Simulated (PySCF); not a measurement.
## Atomic calculation for I⁺

I⁺, configuration 1s2 2s2 2p6 3s2 3p6 3d10 4s2 4p6 4d10 5s2 5p4, multiplicity 3. Computed at this level: unrestricted B97-3, x2c-TZVPPall plus 1 even-tempered diffuse shell per l, spin-free X2C-1e, Gaussian nucleus (PySCF).

### The input
```python
from pyscf import gto, scf, dft, mp, cc
import basis_set_exchange as bse
mol = gto.M(atom="I 0 0 0", charge=1, spin=2, symmetry="D2h",
            basis=gto.basis.parse(bse.get_basis("x2c-TZVPPall", elements=["I"], fmt="nwchem", augment_diffuse=1)),
            nucmod="G")
mf = dft.UKS(mol, xc="HYB_GGA_XC_B97_3").sfx2c1e()
mf.irrep_nelec = {'Ag': (9, 9), 'B1g': (2, 2), 'B2g': (2, 2), 'B3g': (2, 2), 'B1u': (4, 3), 'B2u': (4, 4), 'B3u': (4, 3)}
mf.kernel()
```

The script is an equivalent of what the driver set up; the driver started from orbitals of its own, so the log can be shorter than this script's would be, and it computed the properties (radii, ⟨L²⟩, response) afterwards. It held the occupations shell by shell, which the script's counts by irreducible representation don't always enforce.

### Output (extracts)
```
damping factor = 0
level_shift factor = 0
DIIS = <class 'pyscf.scf.diis.CDIIS'>
diis_start_cycle = 1
diis_space = 10
diis_damp = 0
SCF conv_tol = 1e-09
SCF conv_tol_grad = None
number electrons alpha = 27  beta = 25
XC functionals = HYB_GGA_XC_B97_3
    T. W. Keal and D. J. Tozer.,  J. Chem. Phys. 123, 121103 (2005)
cycle= 1 E= -7114.78181622021  delta_E= -0.00847  |g|= 0.0244  |ddm|= 0.222
cycle= 2 E= -7114.7819369318  delta_E= -0.000121  |g|= 0.0121  |ddm|= 0.0418
cycle= 3 E= -7114.78196160592  delta_E= -2.47e-05  |g|= 0.00391  |ddm|= 0.0158
cycle= 4 E= -7114.78196387677  delta_E= -2.27e-06  |g|= 0.000229  |ddm|= 0.00289
cycle= 5 E= -7114.78196392421  delta_E= -4.74e-08  |g|= 1.41e-05  |ddm|= 0.000507
cycle= 6 E= -7114.78196392433  delta_E= -1.24e-10  |g|= 2.42e-06  |ddm|= 3.48e-05
converged SCF energy = -7114.78196392433  <S^2> = 2.0030747  2S+1 = 3.0020491
```

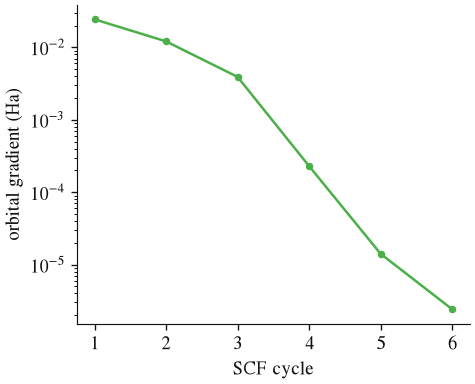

**Figure 1.** Convergence: orbital gradient against the SCF cycle. The residual falls at every step. It goes from 0.024 to 2.4×10⁻⁶ in 6 steps.

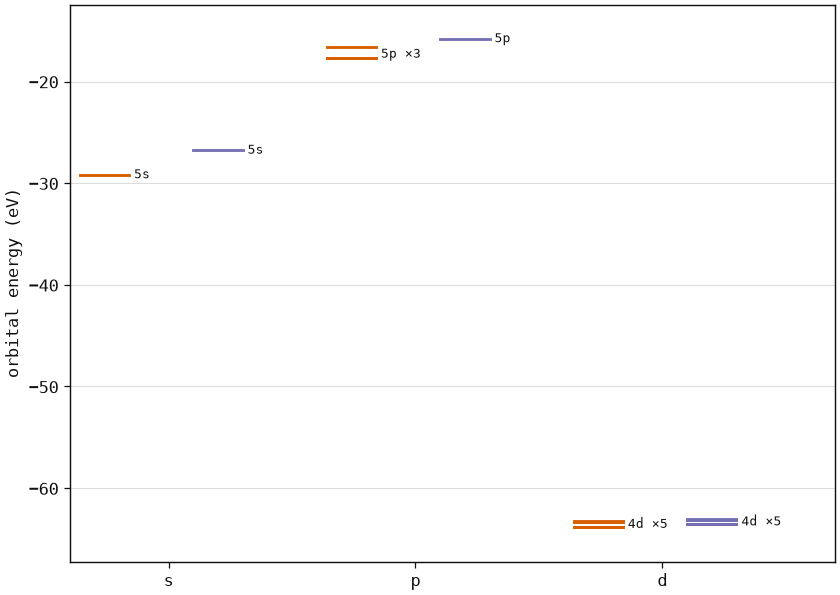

**Figure 2.** Orbital energies of the mean field, from the top down to −63.9 eV, by angular momentum, α spin at the left of each column and β at the right; ×n counts the orbitals under one label. The highest filled orbital is 5p β at −15.8 eV, the lowest empty one p β at −13.4 eV.

### Summary

| quantity | value |
| --- | --- |
| outcome | converged |
| total energy | −7114.7820 hartree |
| ⟨S²⟩ | 2.003 |
| ⟨L²⟩ | 2.02 |
| SCF iterations | 6 |
| hardware | 1 CPU thread, shared host |
| CPU time | 2.2 s (integrals apart) |
